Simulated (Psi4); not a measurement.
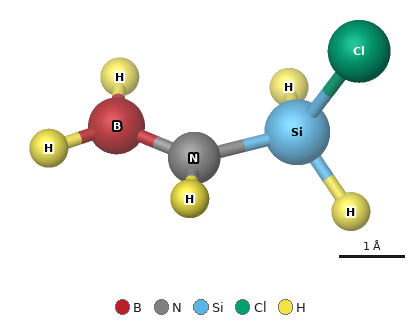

**Figure 1.** The structure (ball-and-stick view, seen at a tilt).

# Energy and gradient calculation, with input and output: BSiNH₅Cl

- system: BSiNH₅Cl, SMILES BN[SiH2]Cl
- method: PBE0/def2-TZVP, RKS (Psi4 1.11)

The geometry comes from this level: PBE0-D4/def2-TZVP.

## The input (input.inp)
```
memory 1.6 GB

molecule geom {
  0 1
  B     -0.106000     1.571500     0.033600
  N     -0.041100     0.289600     0.599200
  Si    -0.027500    -1.200400    -0.279200
  Cl     1.841100    -2.056000    -0.253400
  H     -0.168500     1.672300    -1.157500
  H     -0.103900     2.533000     0.745600
  H      0.022500     0.231000     1.606700
  H     -0.934100    -2.175700     0.366100
  H     -0.393800    -0.911700    -1.678200
  symmetry c1
}

set {
  basis def2-TZVP
  scf_type df
  guess gwh
}

energy_value, wavefunction = gradient('pbe0', return_wfn=True)
print_variables()
```

Machine: 1 thread of Intel Xeon @ 2.50GHz (Skylake/Cascade Lake), 12 GiB of memory available, shared host.

Run as:
```bash
psi4 -i input.inp -o input.out -n 1
```

## Log
```
Psi4 1.11 release

gradient() will perform analytic gradient computation.

   => Loading Basis Set <=

    Name: DEF2-TZVP
    Role: ORBITAL
    Keyword: BASIS

         ---------------------------------------------------------
                                   SCF
                              RKS Reference
                        1 Threads,   1525 MiB Core
         ---------------------------------------------------------

  ==> Geometry <==

    Molecular point group: c1
    Full point group: C1

    Geometry (in Angstrom), charge = 0, multiplicity = 1:

       Center              X                  Y                   Z               Mass
    ------------   -----------------  -----------------  -----------------  -----------------
         B           -0.754181621246     2.461457121381     0.119945838370    11.009305360000
         N           -0.689281621246     1.179557121381     0.685545838370    14.003074004430
         SI          -0.675681621246    -0.310442878619    -0.192854161630    27.976926534650
         CL           1.192918378754    -1.166042878619    -0.167054161630    34.968852682000
         H           -0.816681621246     2.562257121381    -1.071154161630     1.007825032230
         H           -0.752081621246     3.422957121381     0.831945838370     1.007825032230
         H           -0.625681621246     1.120957121381     1.693045838370     1.007825032230
         H           -1.582281621246    -1.285742878619     0.452445838370     1.007825032230
         H           -1.041981621246    -0.021742878619    -1.591854161630     1.007825032230

  Running in c1 symmetry.

  Rotational constants: A =      0.37525  B =      0.07602  C =      0.06943 [cm^-1]
  Rotational constants: A =  11249.82957  B =   2278.89763  C =   2081.37572 [MHz]
  Nuclear repulsion =  197.843952578779664

  Charge       = 0
  Multiplicity = 1
  Electrons    = 48
  Nalpha       = 24
  Nbeta        = 24

  ==> Algorithm <==

  SCF Algorithm Type is DF.
  DIIS enabled.
  MOM disabled.
  Fractional occupation disabled.
  Guess Type is GWH.
  Energy threshold   = 1.00e-08
  Density threshold  = 1.00e-08
  Integral threshold = 1.00e-12

  ==> Primary Basis <==

  Basis Set: DEF2-TZVP
    Blend: DEF2-TZVP
    Number of shells: 68
    Number of basis functions: 166
    Number of Cartesian functions: 186
    Spherical Harmonics?: true
    Max angular momentum: 3

  ==> DFT Potential <==

   => LibXC <=

    Version 7.1.2

   => Composite Functional: PBE0 <=

    PBE0 Hyb-GGA Exchange-Correlation Functional

    Deriv               =              1
    GGA                 =           TRUE
    Meta                =          FALSE

    Exchange Hybrid     =           TRUE
    MP2 Hybrid          =          FALSE

   => Exchange Functionals <=

    0.7500   Perdew, Burke & Ernzerhof

   => Exact (HF) Exchange <=

    0.2500               HF

   => Correlation Functionals <=

    1.0000   Perdew, Burke & Ernzerhof

   => LibXC Density Thresholds  <==

    XC_HYB_GGA_XC_PBEH:  1.00E-15

   => Molecular Quadrature <=

    Radial Scheme          =       TREUTLER
    Pruning Scheme         =           NONE
    Nuclear Scheme         =       TREUTLER

    Blocking Scheme        =         OCTREE
    BS radius alpha        =              1
    Pruning alpha          =              1
    Radial Points          =             75
    Spherical Points       =            302
    Total Points           =         194108
    Total Blocks           =           1515
    Max Points             =            256
    Max Functions          =            159
    Weights Tolerance      =       1.00E-15

   => Loading Basis Set <=

    Name: (DEF2-TZVP AUX)
    Role: JKFIT
    Keyword: DF_BASIS_SCF

  ==> Integral Setup <==

  DFHelper Memory: AOs need 0.106 GiB; user supplied 0.409 GiB.
  SCF_SUBTYPE=INCORE selected. In-core MEM_DF algorithm will be used.
  Using in-core AOs.

  ==> MemDFJK: Density-Fitted J/K Matrices <==

    J tasked:                   Yes
    K tasked:                   Yes
    wK tasked:                   No
    Memory [MiB]:               418
    Algorithm:                 Core
    Schwarz Cutoff:           1E-12
    Mask sparsity (%):       3.4403
    Fitting Condition:        1E-10

   => Auxiliary Basis Set <=

  Basis Set: (DEF2-TZVP AUX)
    Blend: DEF2-UNIVERSAL-JKFIT
    Number of shells: 156
    Number of basis functions: 498
    Number of Cartesian functions: 592
    Spherical Harmonics?: true
    Max angular momentum: 4

  Cached 100.0% of DFT collocation blocks in 0.709 [GiB].

  Minimum eigenvalue in the overlap matrix is 4.0460541337E-04.
  Reciprocal condition number of the overlap matrix is 5.5632734743E-05.
    Using symmetric orthogonalization.

  ==> Pre-Iterations <==

  SCF Guess: Generalized Wolfsberg-Helmholtz applied to core Hamiltonian.

   -------------------------------------------------------
    Irrep   Nso     Nmo     Nalpha   Nbeta   Ndocc  Nsocc
   -------------------------------------------------------
     A        166     166      24      24      24       0
   -------------------------------------------------------
    Total     166     166      24      24      24       0
   -------------------------------------------------------

  ==> Iterations <==

                           Total Energy        Delta E     RMS |[F,P]|

   @DF-RKS iter   1:  -803.51909991779337   -8.03519e+02   9.28028e-02 ADIIS/DIIS
   @DF-RKS iter   2:  -778.65389443742424    2.48652e+01   4.43463e-02 ADIIS/DIIS
   @DF-RKS iter   3:  -803.61710284455808   -2.49632e+01   2.73531e-02 ADIIS/DIIS
   @DF-RKS iter   4:  -806.60409892518544   -2.98700e+00   3.56943e-02 ADIIS/DIIS
   @DF-RKS iter   5:  -831.28908288573245   -2.46850e+01   6.46494e-03 ADIIS/DIIS
   @DF-RKS iter   6:  -831.20625450486853    8.28284e-02   7.60872e-03 ADIIS/DIIS
   @DF-RKS iter   7:  -832.07403122315816   -8.67777e-01   6.80090e-04 ADIIS/DIIS
   @DF-RKS iter   8:  -832.07985694501190   -5.82572e-03   3.48147e-04 ADIIS/DIIS
   @DF-RKS iter   9:  -832.08171151432521   -1.85457e-03   6.09105e-05 DIIS
   @DF-RKS iter  10:  -832.08175873037987   -4.72161e-05   1.76947e-05 DIIS
   @DF-RKS iter  11:  -832.08176282203146   -4.09165e-06   4.04508e-06 DIIS
   @DF-RKS iter  12:  -832.08176303381128   -2.11780e-07   1.37458e-06 DIIS
   @DF-RKS iter  13:  -832.08176305609754   -2.22863e-08   2.83580e-07 DIIS
   @DF-RKS iter  14:  -832.08176305709094   -9.93396e-10   4.88484e-08 DIIS
   @DF-RKS iter  15:  -832.08176305712163   -3.06954e-11   1.42710e-08 DIIS
   @DF-RKS iter  16:  -832.08176305712550   -3.86535e-12   2.34879e-09 DIIS
  Energy and wave function converged.

  ==> Post-Iterations <==

   Electrons on quadrature grid:
      Ntotal   =   47.9999685413 ; deviation = -3.146e-05

    Orbital Energies [Eh]
    ---------------------

    Doubly Occupied:

       1A   -101.699657     2A    -66.293378     3A    -14.396096
       4A     -9.527286     5A     -7.258801     6A     -7.254289
       7A     -7.254054     8A     -6.783045     9A     -5.370611
      10A     -3.706056    11A     -3.704017    12A     -3.703016
      13A     -0.906648    14A     -0.849514    15A     -0.577432
      16A     -0.558624    17A     -0.469576    18A     -0.417112
      19A     -0.413232    20A     -0.395895    21A     -0.351723
      22A     -0.340504    23A     -0.331072    24A     -0.327924

    Virtual:

      25A     -0.017705    26A      0.016203    27A      0.023188
      28A      0.056949    29A      0.061094    30A      0.074351
      31A      0.093837    32A      0.109932    33A      0.136370
      34A      0.151454    35A      0.158556    36A      0.174390
      37A      0.187156    38A      0.198818    39A      0.204833
      40A      0.218994    41A      0.255795    42A      0.269571
      43A      0.287789    44A      0.337069    45A      0.351105
      46A      0.368374    47A      0.376951    48A      0.392421
      49A      0.405248    50A      0.414345    51A      0.442233
      52A      0.446216    53A      0.458660    54A      0.475592
      55A      0.489355    56A      0.506602    57A      0.520440
      58A      0.570591    59A      0.584914    60A      0.597740
      61A      0.611399    62A      0.635869    63A      0.644385
      64A      0.661233    65A      0.683349    66A      0.746050
      67A      0.767108    68A      0.802546    69A      0.815379
      70A      0.916349    71A      0.939458    72A      0.960616
      73A      0.972536    74A      0.999344    75A      1.010425
      76A      1.040331    77A      1.046128    78A      1.070452
      79A      1.106098    80A      1.150242    81A      1.176295
      82A      1.225066    83A      1.249536    84A      1.267747
      85A      1.321576    86A      1.373944    87A      1.409553
      88A      1.438017    89A      1.508729    90A      1.530390
      91A      1.531315    92A      1.558456    93A      1.617540
      94A      1.629509    95A      1.662345    96A      1.754518
      97A      1.764637    98A      1.779594    99A      1.784699
     100A      1.814671   101A      1.827897   102A      1.833004
     103A      1.885697   104A      1.899038   105A      1.903877
     106A      1.936240   107A      1.950011   108A      1.967510
     109A      1.997806   110A      2.006447   111A      2.020179
     112A      2.070795   113A      2.090760   114A      2.102610
     115A      2.146280   116A      2.173756   117A      2.198374
     118A      2.211826   119A      2.240180   120A      2.265905
     121A      2.271094   122A      2.303569   123A      2.343680
     124A      2.356125   125A      2.381458   126A      2.429456
     127A      2.491407   128A      2.509089   129A      2.521130
     130A      2.563450   131A      2.592550   132A      2.612488
     133A      2.655346   134A      2.674834   135A      2.795087
     136A      2.832817   137A      2.882758   138A      2.940785
     139A      2.993592   140A      3.004021   141A      3.150420
     142A      3.228949   143A      3.287409   144A      3.497915
     145A      4.164189   146A      4.348942   147A      4.358796
     148A      4.516534   149A      4.650718   150A      4.784088
     151A      4.861891   152A      4.959050   153A      4.986625
     154A      5.168038   155A      5.234369   156A      5.563778
     157A      6.242942   158A      6.284406   159A      6.670184
     160A     10.782893   161A     10.798034   162A     10.846760
     163A     11.472159   164A     14.924741   165A     24.931317
     166A     32.015385

    Final Occupation by Irrep:
              A
    DOCC [    24 ]
    NA   [    24 ]
    NB   [    24 ]

  @DF-RKS Final Energy:  -832.08176305712550

   => Energetics <=

    Nuclear Repulsion Energy =            197.8439525787796640
    One-Electron Energy =               -1540.9989858696385454
    Two-Electron Energy =                 557.7377950418675709
    DFT Exchange-Correlation Energy =     -46.6645248081341038
    Empirical Dispersion Energy =           0.0000000000000000
    VV10 Nonlocal Energy =                  0.0000000000000000
    Total Energy =                       -832.0817630571254995

Computation Completed

Properties will be evaluated at   0.000000,   0.000000,   0.000000 [a0]

Properties computed using the SCF density matrix

 Multipole Moments:

 ------------------------------------------------------------------------------------
     Multipole            Electronic (a.u.)      Nuclear  (a.u.)        Total (a.u.)
 ------------------------------------------------------------------------------------

 L = 1.  Multiply by 2.5417464519 to convert [e a0] to [Debye]
 Dipole X            :          4.5000101           -4.9029281           -0.4029180
 Dipole Y            :         -4.2196818            4.1459492           -0.0737326
 Dipole Z            :          0.0769352            0.3271120            0.4040473
 Magnitude           :                                                    0.5753552

 ------------------------------------------------------------------------------------

	total time  =         18 seconds =       0.30 minutes

         ------------------------------------------------------------
                                   SCF GRAD
         ------------------------------------------------------------

  ==> Geometry <==

    Molecular point group: c1
    Full point group: C1

    Geometry (in Angstrom), charge = 0, multiplicity = 1:

       Center              X                  Y                   Z               Mass
    ------------   -----------------  -----------------  -----------------  -----------------
         B           -0.754181621246     2.461457121381     0.119945838370    11.009305360000
         N           -0.689281621246     1.179557121381     0.685545838370    14.003074004430
         SI          -0.675681621246    -0.310442878619    -0.192854161630    27.976926534650
         CL           1.192918378754    -1.166042878619    -0.167054161630    34.968852682000
         H           -0.816681621246     2.562257121381    -1.071154161630     1.007825032230
         H           -0.752081621246     3.422957121381     0.831945838370     1.007825032230
         H           -0.625681621246     1.120957121381     1.693045838370     1.007825032230
         H           -1.582281621246    -1.285742878619     0.452445838370     1.007825032230
         H           -1.041981621246    -0.021742878619    -1.591854161630     1.007825032230

  Nuclear repulsion =  197.843952578779664

  ==> Basis Set <==

  Basis Set: DEF2-TZVP
    Blend: DEF2-TZVP
    Number of shells: 68
    Number of basis functions: 166
    Number of Cartesian functions: 186
    Spherical Harmonics?: true
    Max angular momentum: 3

  ==> DFJKGrad: Density-Fitted SCF Gradients <==

    Gradient:                    1
    J tasked:                  Yes
    K tasked:                  Yes
    wK tasked:                  No
    Integrals threads:           1
    Memory [MiB]:             1144
    Schwarz Cutoff:          1E-12
    Fitting Condition:       1E-10

   => Auxiliary Basis Set <=

  Basis Set: (DEF2-TZVP AUX)
    Blend: DEF2-UNIVERSAL-JKFIT
    Number of shells: 156
    Number of basis functions: 498
    Number of Cartesian functions: 592
    Spherical Harmonics?: true
    Max angular momentum: 4

  ==> DFT Potential <==

   => LibXC <=

    Version 7.1.2

   => Composite Functional: PBE0 <=

    PBE0 Hyb-GGA Exchange-Correlation Functional

    Deriv               =              1
    GGA                 =           TRUE
    Meta                =          FALSE

    Exchange Hybrid     =           TRUE
    MP2 Hybrid          =          FALSE

   => Exchange Functionals <=

    0.7500   Perdew, Burke & Ernzerhof

   => Exact (HF) Exchange <=

    0.2500               HF

   => Correlation Functionals <=

    1.0000   Perdew, Burke & Ernzerhof

   => LibXC Density Thresholds  <==

    XC_HYB_GGA_XC_PBEH:  1.00E-15

   => Molecular Quadrature <=

    Radial Scheme          =       TREUTLER
    Pruning Scheme         =           NONE
    Nuclear Scheme         =       TREUTLER

    Blocking Scheme        =         OCTREE
    BS radius alpha        =              1
    Pruning alpha          =              1
    Radial Points          =             75
    Spherical Points       =            302
    Total Points           =         194108
    Total Blocks           =           1515
    Max Points             =            256
    Max Functions          =            159
    Weights Tolerance      =       1.00E-15

  -Total Gradient:
     Atom            X                  Y                   Z
    ------   -----------------  -----------------  -----------------
       1        0.000074169646    -0.000236192268    -0.000030918278
       2        0.000049337182    -0.000091696315    -0.000026991433
       3        0.000086040706     0.000096055185     0.000024888521
       4       -0.000083277552     0.000267693664     0.000089209898
       5       -0.000000008947    -0.000053979982    -0.000015945700
       6       -0.000008491950    -0.000026512961     0.000023564074
       7       -0.000005223485    -0.000041687753    -0.000019307061
       8       -0.000020974747     0.000021394347     0.000020954848
       9        0.000000328135     0.000025949225     0.000007554209

	total time  =          5 seconds =       0.08 minutes

  Variable Map:
  ----------------------------------------------------------------------------
  "CURRENT ENERGY"              =>    -832.081763057125
  "CURRENT REFERENCE ENERGY"    =>    -832.081763057125
  "DD SOLVATION ENERGY"         =>       0.000000000000
  "DFT FUNCTIONAL TOTAL ENERGY" =>    -832.081763057125
  "DFT TOTAL ENERGY"            =>    -832.081763057125
  "DFT VV10 ENERGY"             =>       0.000000000000
  "DFT XC ENERGY"               =>     -46.664524808134
  "GRID ELECTRONS ALPHA"        =>      23.999984270656
  "GRID ELECTRONS BETA"         =>      23.999984270656
  "GRID ELECTRONS TOTAL"        =>      47.999968541312
  "NUCLEAR REPULSION ENERGY"    =>     197.843952578780
  "ONE-ELECTRON ENERGY"         =>   -1540.998985869639
  "PCM POLARIZATION ENERGY"     =>       0.000000000000
  "PE ENERGY"                   =>       0.000000000000
  "SCF ITERATION ENERGY"        =>    -832.081763057125
  "SCF ITERATIONS"              =>      16.000000000000
  "SCF TOTAL ENERGY"            =>    -832.081763057125
  "TWO-ELECTRON ENERGY"         =>     557.737795041868
  "XC GRID RADIAL POINTS"       =>      75.000000000000
  "XC GRID SPHERICAL POINTS"    =>     302.000000000000
  "XC GRID TOTAL POINTS"        =>  194108.000000000000

  Array Variable Map:
  ----------------------------------------------------------------------------
  "CURRENT DIPOLE"              =>      -0.402918032368 ... 0.404047278080 1 by 3
  "CURRENT GRADIENT"            =>       0.000074169646 ... 0.000007554209 9 by 3
  "DFT TOTAL GRADIENT"          =>       0.000074169646 ... 0.000007554209 9 by 3
  "SCF DIPOLE"                  =>      -0.402918032368 ... 0.404047278080 1 by 3
  "SCF TOTAL ENERGIES"          =>    -803.519099917793 ... -832.081763057125 1 by 16
  "SCF TOTAL GRADIENT"          =>       0.000074169646 ... 0.000007554209 9 by 3

    Psi4 run time: 0:00:23.28
```

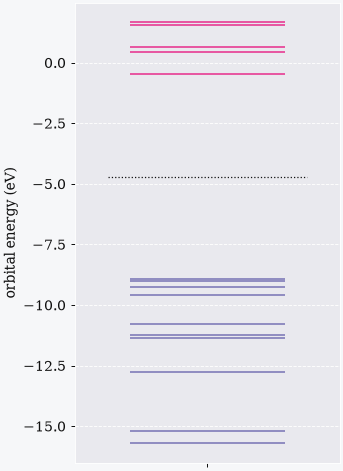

**Figure 2.** Orbital energies near the frontier; the dotted line parts filled from empty levels, and levels within 0.02 eV of each other stand side by side. Highest filled −8.92 eV, lowest empty −0.48 eV, 8.44 eV apart.

## Key numbers

| quantity | value |
| --- | --- |
| outcome | converged |
| total energy | −832.081763 hartree |
| basis functions | 166 |
| largest force | 0.015 eV/Å |
| HOMO | −8.92 eV |
| LUMO | −0.48 eV |
| dipole moment | 1.46 D |
| wall time | 25 s |
| peak memory | 1 GiB |
